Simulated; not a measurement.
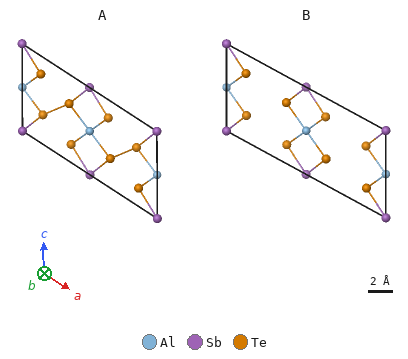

Two geometries of crystalline AlSbTe$_{4}$ (built on the CaPbI4-12 type type), drawn at one scale. One is the start of a relaxation, the other its converged end. Style: ball-and-stick. Shown: the conventional cell (2 times the calculation's cell), along the b axis. Lengths and directions refer to the drawn axes.

Computed with DFT, PBEsol, plane waves, PAW. Set-up: plane-wave cutoff 420 eV; k-point mesh 6 × 6 × 4; occupations fermi dirac; smearing width 0.03 eV; no spin polarisation; cell and atoms relaxed; force threshold 0.01 eV/Å; at most 120 steps.

Which geometry has the lower energy?

Answer. Structure A is the relaxed one. The energy falls by 112 meV per atom in 14 accepted moves (17 points after the start). The largest force component goes from 0.44 to 0.0035 eV/Å. The pressure goes from −3.88 to −0.02 GPa. The line search rejected the trial steps at points 10, 12 of the run. At 1 point the geometry stayed and the basis and grid were re-selected for the new cell (energy shift of 0.6 meV per atom at most each time). The largest moves relative to the cell, 0.31 Å, are those of Te atoms. Al and Sb stay in place. Cell: a 15.274 → 13.530 Å (−11.4 %), b 4.199 → 4.120 Å (−1.9 %), c 7.340 → 7.345 Å (+0.1 %), β 118.6° → 123.3°. Volume −17.2 %. Some distances before and after: Te–Te 4.106 → 3.166 Å, Te–Te 4.189 → 3.446 Å, Te–Te 4.243 → 3.555 Å, Al–Te 2.909 → 2.813 Å. New bonds form, among them: Te–Te (4.11 → 3.17 Å). Among the angles between lasting bonds that change: Sb–Te–Sb 89.5° → 86.6°, Te–Sb–Te 90.5° → 93.4°, Te–Sb–Te 89.5° → 86.6°. The space group stays C2/m (No. 12).

Cost: the PBEsol relaxation behind this (6 atoms in its input) needed 3.4 min on 2 threads of Arm Neoverse V2, with a peak memory of 0.75 GiB. Launch command: `dft run input.yaml --threads 2 --pin off --max-ram 2211MiB --backend cpu --events-out ev --progress --plain --runs-dir out`. The host was shared with other jobs. The program was a development build.
